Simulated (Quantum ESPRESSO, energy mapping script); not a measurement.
# MnH2O2 monolayer: a spin model with pencil and paper

A handful of total energies of MnH2O2 monolayer fix a spin model. One order is withheld as a test.

Calculated with Quantum ESPRESSO 7.5; PBE with U = 4.6 eV on Mn d, ortho-atomic projectors, strain in the xy plane +0 %; plane waves, U on orthogonalised atomic orbitals unless named otherwise, collinear spin, no spin–orbit coupling.

## (1) Starting point

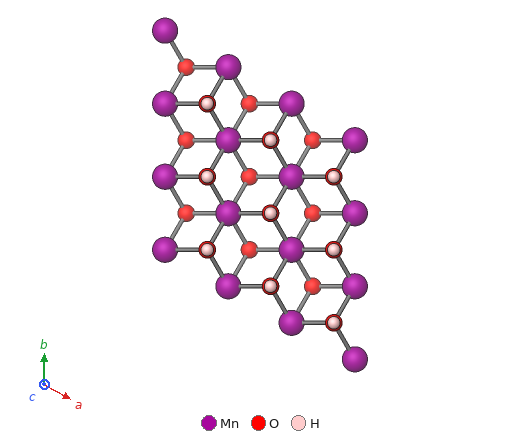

The cell as given, from above (manganese purple, oxygen red, hydrogen pink). 3×3×1 cells are drawn. Some periodic images of atoms are drawn too.

The cell holds 5 atoms: 1 Mn, 2 O and 2 H. Its edges and angles: a = 3.250 Å, b = 3.250 Å, c = 18.996 Å, α = 90.0°, β = 90.0°, γ = 120.0°. It derives from MnH2O2. one layer cut from the bulk crystal, unrelaxed, 15 A of vacuum. Vacuum lies along c.

The potential files are GBRV's for PBE; pw.x takes the functional from them.

## (2) Two of the runs

The parallel order and one order with opposed moments, in one cell and on one mesh:

Input file pw.in:

```
&control
  calculation = 'scf'
  prefix = 'pw'
  outdir = './tmp/'
  pseudo_dir = './pseudo/'
  verbosity = 'low'
/
&system
  ibrav = 0
  nat = 15
  ntyp = 3
  ecutwfc = 45
  ecutrho = 360
  nbnd = 67
  occupations = 'smearing'
  smearing = 'fd'
  degauss = 0.00367493
  nspin = 2
  starting_magnetization(1) = 0.3000
/
&electrons
  conv_thr = 3.7e-08
  electron_maxstep = 120
  mixing_beta = 0.3
  mixing_mode = 'plain'
/
ATOMIC_SPECIES
  Mn 54.9380 Mn.upf
  O 15.9990 O.upf
  H 1.0080 H.upf
CELL_PARAMETERS angstrom
  3.25000025 0.00000000 0.00000000
  -4.87500038 8.44374834 0.00000000
  0.00000000 0.00000000 18.99616000
ATOMIC_POSITIONS crystal
  Mn 0.00000000 0.00000000 0.50000000
  Mn 0.00000000 0.33333333 0.50000000
  Mn 0.00000000 0.66666667 0.50000000
  O 0.66666667 0.11111111 0.55329900
  O 0.66666667 0.44444444 0.55329900
  O 0.66666667 0.77777778 0.55329900
  O 0.33333333 0.22222222 0.44670100
  O 0.33333333 0.55555556 0.44670100
  O 0.33333333 0.88888889 0.44670100
  H 0.33333333 0.22222222 0.39481700
  H 0.33333333 0.55555556 0.39481700
  H 0.33333333 0.88888889 0.39481700
  H 0.66666667 0.11111111 0.60518300
  H 0.66666667 0.44444444 0.60518300
  H 0.66666667 0.77777778 0.60518300
K_POINTS automatic
  9 3 1 0 0 0
HUBBARD {ortho-atomic}
U Mn-3d 4.6
```

Launch:

```
OMP_NUM_THREADS=1 mpirun -n 4 pw.x -nk 4 -in pw.in > pw.out
```

What it wrote:

```text
Program PWSCF v.7.5 starts
[...]
unit-cell volume          =    3517.8806 (a.u.)^3
     number of atoms/cell      =           15
[...]
number of electrons       =        87.00
     number of Kohn-Sham states=           67
     kinetic-energy cutoff     =      45.0000  Ry
     charge density cutoff     =     360.0000  Ry
     scf convergence threshold =      3.7E-08
[...]
xc contribution           =    -128.97829180 Ry
     ewald contribution        =    1516.01591540 Ry
     Hubbard energy            =       0.12477399 Ry
     total magnetization       =    15.00 Bohr mag/cell
     absolute magnetization    =    15.00 Bohr mag/cell
     convergence has been achieved in  11 iterations
=------------------------------------------------------------------------------=
   JOB DONE.
=------------------------------------------------------------------------------=
[key lines of the parts left out:]
!    total energy              =    -834.55869565 Ry
the Fermi energy is     0.3937 ev
```

Run time: 3.6 min. Hardware: 4 MPI ranks of Arm Neoverse V1, shared host; peak memory 3 GiB.

Changes to pw.in since step 2:

```diff
@@ -10,6 +10,6 @@
   nat = 15
-  ntyp = 3
+  ntyp = 4
   ecutwfc = 45
   ecutrho = 360
-  nbnd = 67
+  nbnd = 62
   occupations = 'smearing'
@@ -19,2 +19,3 @@
   starting_magnetization(1) = 0.3000
+  starting_magnetization(2) = -0.3000
 /
@@ -27,3 +28,4 @@
 ATOMIC_SPECIES
-  Mn 54.9380 Mn.upf
+  Mn1 54.9380 Mn.upf
+  Mn2 54.9380 Mn.upf
   O 15.9990 O.upf
@@ -35,5 +37,5 @@
 ATOMIC_POSITIONS crystal
-  Mn 0.00000000 0.00000000 0.50000000
-  Mn 0.00000000 0.33333333 0.50000000
-  Mn 0.00000000 0.66666667 0.50000000
+  Mn1 0.00000000 0.00000000 0.50000000
+  Mn1 0.00000000 0.33333333 0.50000000
+  Mn2 0.00000000 0.66666667 0.50000000
   O 0.66666667 0.11111111 0.55329900
@@ -53,2 +55,3 @@
 HUBBARD {ortho-atomic}
-U Mn-3d 4.6
+U Mn1-3d 4.6
+U Mn2-3d 4.6
```

What it wrote:

```text
[banner, memory and clock lines left out]
Program PWSCF v.7.5 starts
[...]
unit-cell volume          =    3517.8806 (a.u.)^3
     number of atoms/cell      =           15
[...]
number of electrons       =        87.00
     number of Kohn-Sham states=           62
     kinetic-energy cutoff     =      45.0000  Ry
     charge density cutoff     =     360.0000  Ry
[...]
The total energy is F=E-TS. E is the sum of the following terms:
     one-electron contribution =   -4470.37074026 Ry
     hartree contribution      =    2248.64008607 Ry
     xc contribution           =    -128.97168289 Ry
     ewald contribution        =    1516.01591540 Ry
     Hubbard energy            =       0.12637527 Ry
     total magnetization       =     5.00 Bohr mag/cell
     absolute magnetization    =    14.70 Bohr mag/cell
     convergence has been achieved in  12 iterations
[key lines of the parts left out:]
!    total energy              =    -834.56004667 Ry
the Fermi energy is     0.3675 ev
```

It took 4.5 min on 4 MPI ranks; peak memory 3 GiB; 18 min of CPU time.

At zero occupation width the energies are -11354.74950 and -11354.76789 eV for 3 Mn atoms, so ΔE = 1000 × (-11354.76789 − (-11354.74950)) / 3 = -6.13 meV a magnetic atom.

## (3) The orders used, and who is opposed

Each order is measured in this way from the parallel run of its own cell. n counts, for a mean magnetic atom, the neighbours of each shell whose moment is opposed.

| order | ΔE (meV) | n at 3.25 Å (of 6) | n at 5.63 Å (of 6) |
| --- | --- | --- | --- |
| compensated +− in cell A | ? | 4 | 4 |
| uncompensated ++− in cell B | -6.13 | 2.67 | 4 |
| uncompensated ++− in cell C | -9.00 | 4 | 0 |

Wanted: the couplings, and ΔE of the order “compensated +− in cell A”.

## (4) The equations

With E = −Σ J e·e over ordered pairs of unit vectors, an atom's energy is −Σ J (z − 2n), since each opposed neighbour turns +1 into −1. Against the parallel order, ΔE = 2 Σ n J:

- 5.34 J₁ + 8 J₂ = -6.13
- 8 J₁ = -9.00

Cramer's rule: the determinant of the left side is D = -64.00; with the column of each J replaced by the energies it is D₁ = 72 and D₂ = 0.9800. So J₁ = -1.12 meV and J₂ = -0.0153 meV.

## (5) The order left out

ΔE = 8 × (-1.12) + 8 × (-0.0153) = -9.12 meV.

## (6) Results

* J₁, Mn–Mn at 3.25 Å: -1.12 meV
* J₂, Mn–Mn at 5.63 Å: -0.0153 meV
* ΔE predicted for the withheld order: -9.12 meV
* ΔE of the withheld run: -7.73 meV

In words: The hand solution predicts -9.12 meV and the withheld run gave -7.73 meV, a miss of 1.39 meV on a scale of 9.00 meV. Farther shells, terms beyond the Heisenberg form or the mesh can cause that. A least-squares fit to all 3 orders gives -1.10 and 0.0481 meV. This set was picked because its moments stay put and its equations are well conditioned; many sets are less well behaved. Shells left out of the hand model add to these values wherever the orders used reverse them, so each J is partly a sum. The orders cannot split some shells at all: the value at 3.25 Å holds J(3.25) + 2 J(8.60). A fit with one more shell, at 6.50 Å, gives -0.95, -0.016 and -0.18 meV and 25.3 K in mean field.

[Logs and program files are shortened in this print: banners, set-up blocks, solver, clock and traceback lines can be left out without a mark of their own.]

[Logs are printed without paths, hosts, clocks, repeated set-up lines and the standing remarks that a program may print on its own settings, such as how far it seeks lower states.]

[Hosts, paths, dates, database ids (printed as entryN), source tags and the programs' standing remarks are cut or masked in the printed files.]

[Where a cell is said to come from a database of computed structures, the database is the Materials Project.]
